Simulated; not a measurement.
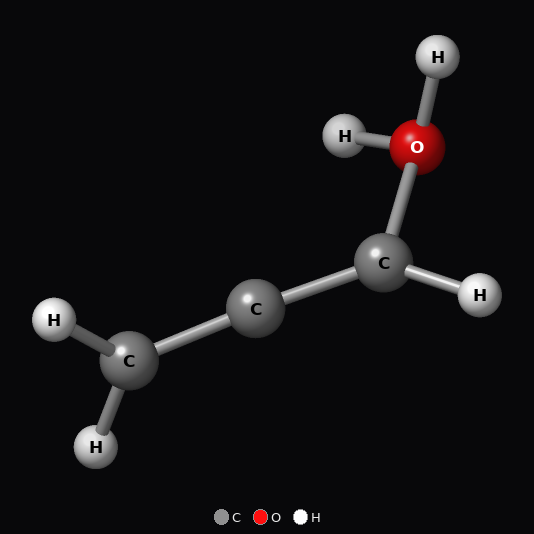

Charge +1, singlet. The computed structure is the end point of a PBE0-D4/def2-TZVP optimisation. No frequency run is at hand to confirm it as a minimum. Method: RKS B3LYP-D4/def2-TZVPP.

What does the calculation give?

The species is C3H5O(+).
- dispersion correction: −15.8 kJ/mol

Cost: a run of the B3LYP-D4/def2-TZVPP calculation behind this (9 atoms in its input) took 4.3 s (wall time) on 2 threads of Intel Xeon Platinum 8259CL. The host was shared with other jobs. The program was a development build.
